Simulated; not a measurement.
# C₄N₂NiO₂ (cis-Ni(CN)2(CO)2) (triplet): what the fields show

The calculation's input:

```
crystal:
  periodic: [false, false, false]
  atoms:
    - {symbol: Ni, position_ang: [0.361316, 0.361537, -0.002925]}
    - {symbol: C, position_ang: [1.622771, -0.353300, -1.289163]}
    - {symbol: N, position_ang: [2.355450, -0.816939, -2.065381]}
    - {symbol: C, position_ang: [-0.343759, 1.633062, 1.278771]}
    - {symbol: N, position_ang: [-0.801536, 2.371837, 2.052689]}
    - {symbol: C, position_ang: [-1.305109, 0.154309, -1.112770]}
    - {symbol: O, position_ang: [-2.205871, 0.136676, -1.781517]}
    - {symbol: C, position_ang: [0.164185, -1.295919, 1.122097]}
    - {symbol: O, position_ang: [0.152554, -2.191262, 1.798210]}
basis:
  gaussian: {orbitals: def2-TZVP, initial_orbitals: start.molden}
magnetization: {spin_polarized: true, initial_magnetization: 2}
hamiltonian: {xc: pbe0, dispersion: d4}
scf: {omitted_lower_state_checks: [starts]}
output: {orbitals: {seedname: orbitals}}
```

Command:

```sh
dft run in.yaml --threads 4 --pin off --events-out ev --progress --plain --max-ram 8704MiB
```

Geometry: PBE0-D4/def2-SVP.

The calculation used UKS PBE0-D4/def2-TZVP.

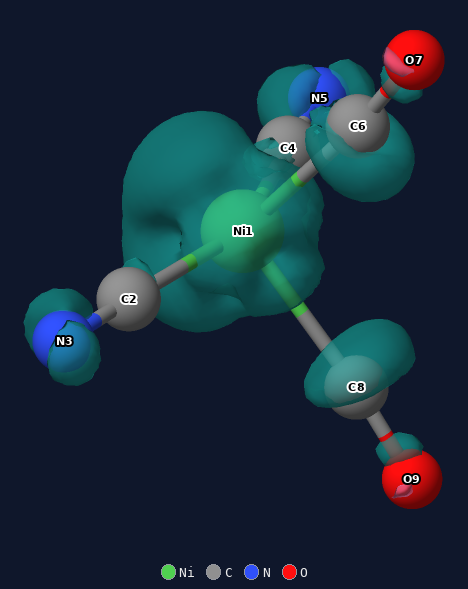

Figure 1. Isosurfaces of the spin density (α minus β) at +0.03 (teal) and −0.03 e/Å³ (pink), seen at an oblique angle.

Which atoms carry the spin?

Answer. The unpaired spin (2 electrons) lies mostly on Ni1 (about 1.7), C6 (about 0.1) and C8 (about 0.1), in electrons by Hirshfeld's partition.

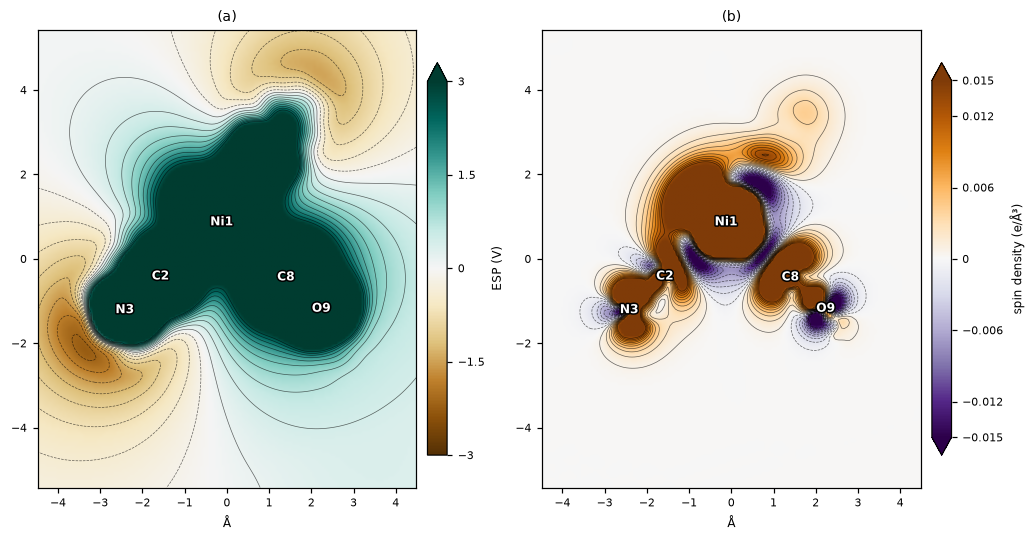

Figure 2. (a) molecular electrostatic potential; (b) spin density on the plane of atoms C2, Ni1 and C8.

What does the map show?

Answer. Atoms in the plane: Ni, C, N and O.

In this plane, outside the dense part of the molecule, the potential is most negative (−2.3 V) near N3.

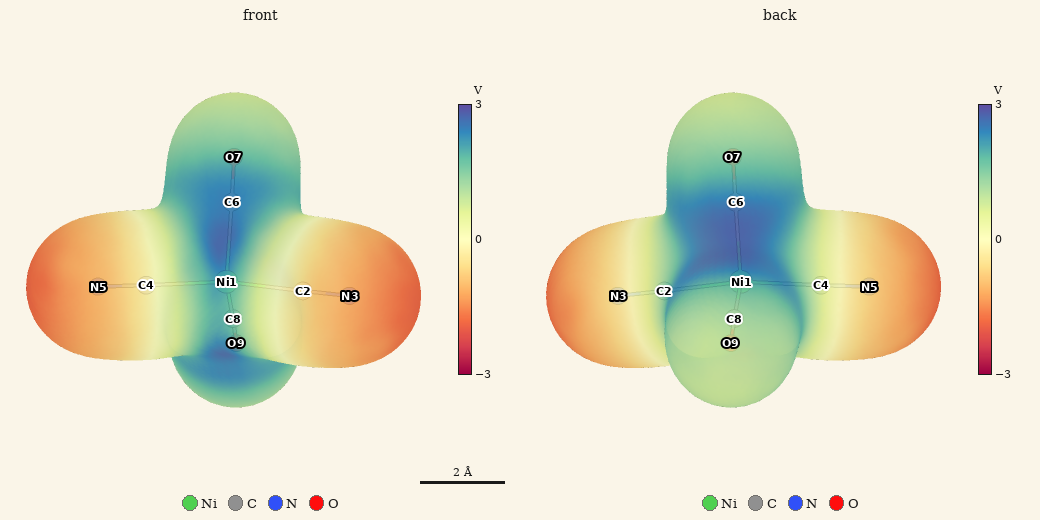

Figure 3. The molecular electrostatic potential painted on the density surface at 0.002 e/bohr³, seen from the front and from behind; red is negative and blue positive.

Which sites attract a positive test charge, and which a negative one?

Answer. A positive charge is drawn to the negative regions and a negative charge to the positive ones. The most negative region (about −1.9 V) lies over N3 and N5, the most positive (about +2.8 V) over Ni1, C6 and C8.

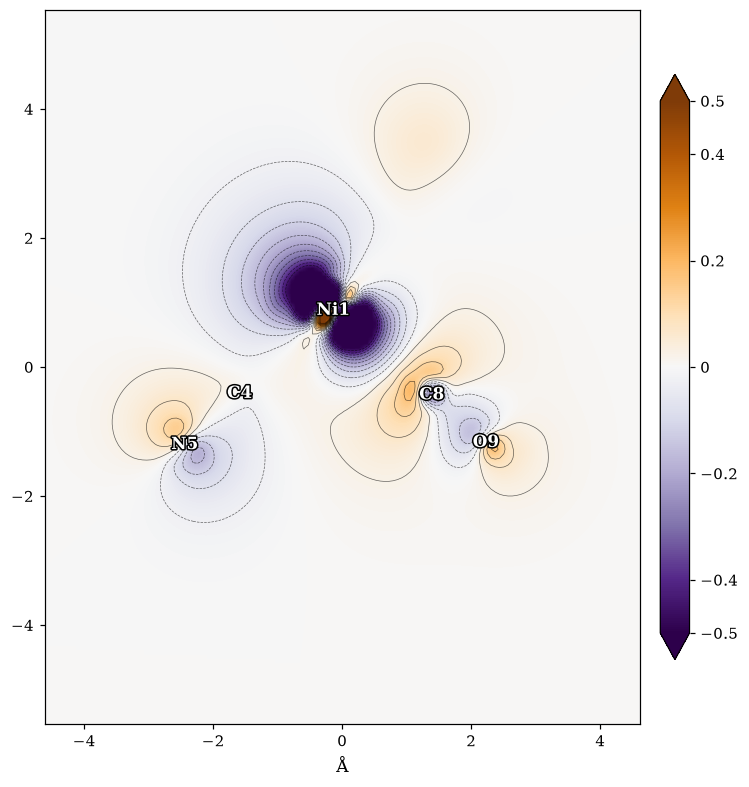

Figure 4. The LUMO (β) on the plane of atoms C4, Ni1 and C8 (values in Å⁻³ᐟ²; the overall sign is arbitrary).

Describe this orbital and give its energy.

Answer. It lies mainly on Ni1 (about 80 %). Its energy is −4.79 eV.

The PBE0-D4/def2-TZVP single point behind this (9 atoms in its input) took 37 s of wall time on 4 threads of Arm Neoverse N1. The host was shared, so the time is rough. The program was a development build.
